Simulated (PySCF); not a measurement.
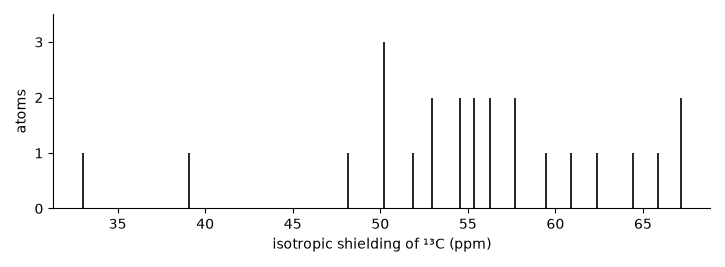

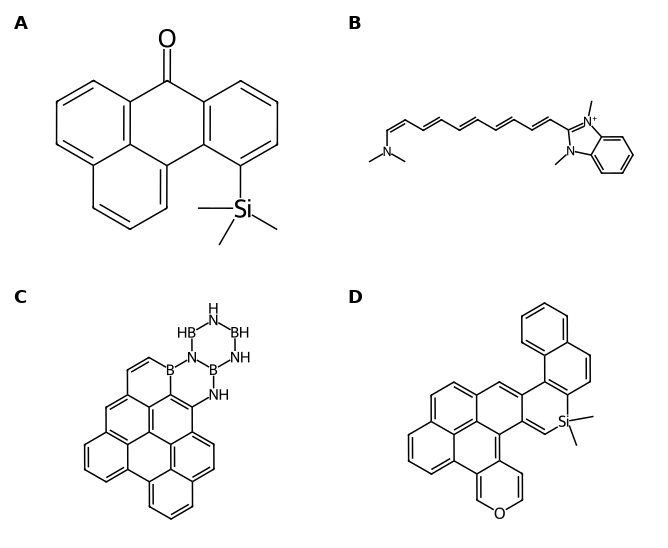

The sticks are computed shieldings of one of the molecules, for one fixed geometry (GFN2-xTB) with near-equal lines merged to their mean. Low shielding means a high chemical shift. Method: GIAO B97-D/pcSseg-1 NMR shielding, non-relativistic, gas phase (PySCF 2.14.0).

Question: Match the spectrum to a structure.

Answer: C, `B1NBN2B(N1)Nc1c3c4c(cc5cccc6c7cccc8ccc1c(c87)c4c56)C=CB32`. Its 24 C atoms give lines at 33.0, 39.1, 48.1, 50.2 (3 atoms), 51.8, 53.0 (2 atoms), 54.5 (2 atoms), 55.3 (2 atoms), 56.3 (2 atoms), 57.7 (2 atoms), 59.4, 60.9, 62.4, 64.5, 65.9, 67.1 (2 atoms) ppm.

The geometry is semi-empirical. Around B, Si such bond lengths and angles can be off by a tenth of an ångström or more and by several degrees, and values that hang on the shape move with them.

Timing: 4 timed runs behind this (B97-D/pcSseg-1 NMR shielding; inputs of 40 to 56 atoms) needed 63 s to 4.1 min of wall time each, on 1 to 2 threads of various Arm Neoverse and Intel Xeon processors. The hosts were shared with other jobs.
